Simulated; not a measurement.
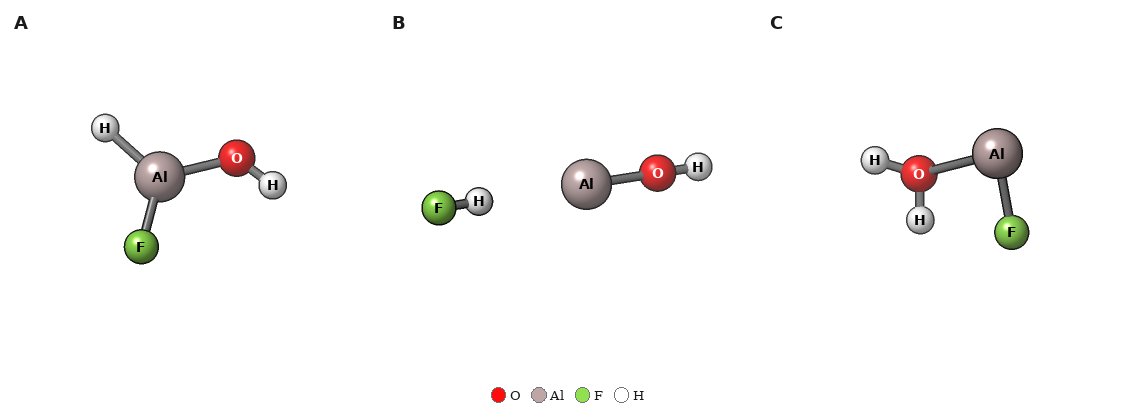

3 stationary structures of one formula. Geometries: PBE0-D4/def2-TZVP. Electronic energies: RHF-CCSD(T) (frozen core)/def2-TZVPP, without zero-point energy. No frequency run is at hand to confirm each as a minimum.

### Which is lowest in energy, and by how much?

A is lowest (Cs); C lies 37.2 kcal/mol above it (C1), B lies 56.2 kcal/mol above it (C∞v).

Time and hardware: 3 timed runs behind this (CCSD(T)/def2-TZVPP; inputs of 5 atoms) took 10 to 11 s of wall time each, on 2 threads of Arm Neoverse V1. The hosts were shared, so the times are rough. The program was a development build.
